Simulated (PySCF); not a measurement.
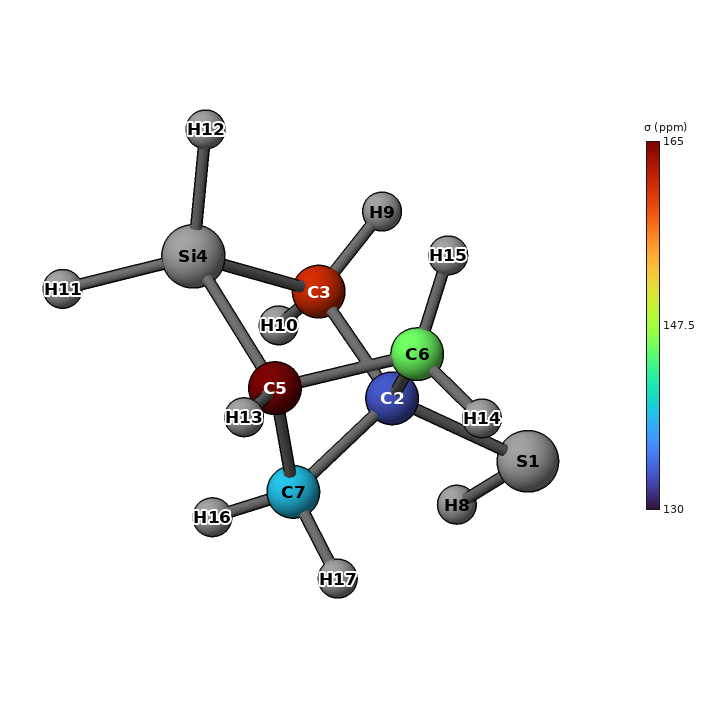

Atoms are coloured by their isotropic NMR shieldings (C only, the others grey). The computed structure is the end point of a GFN2-xTB optimisation. No frequency run is at hand to confirm it as a minimum. Level of theory: GIAO PBE0/pcSseg-1 NMR shielding, non-relativistic, gas phase (PySCF 2.14.0).

### Which C atom is the most shielded (lowest chemical shift)?

C5 (164.9 ppm).

### Which C atom is the least shielded (highest chemical shift)?

C2 (133.4 ppm).

### How wide is the range of C shifts?

31.5 ppm.

Give the isotropic NMR shieldings of the C atoms atom by atom.

```csv
atom,σ (ppm)
C2,133.4
C3,160.8
C5,164.9
C6,145.4
C7,139.1
```

The geometry is semi-empirical. Around Si such bond lengths and angles can be off by a tenth of an ångström or more and by several degrees, and values that hang on the shape move with them.

The PBE0/pcSseg-1 NMR shielding run behind this (17 atoms in its input) took 66 s of wall time on one thread of Arm Neoverse N1, with a peak memory of 0.84 GiB. The host was shared with other jobs, which can slow a run.
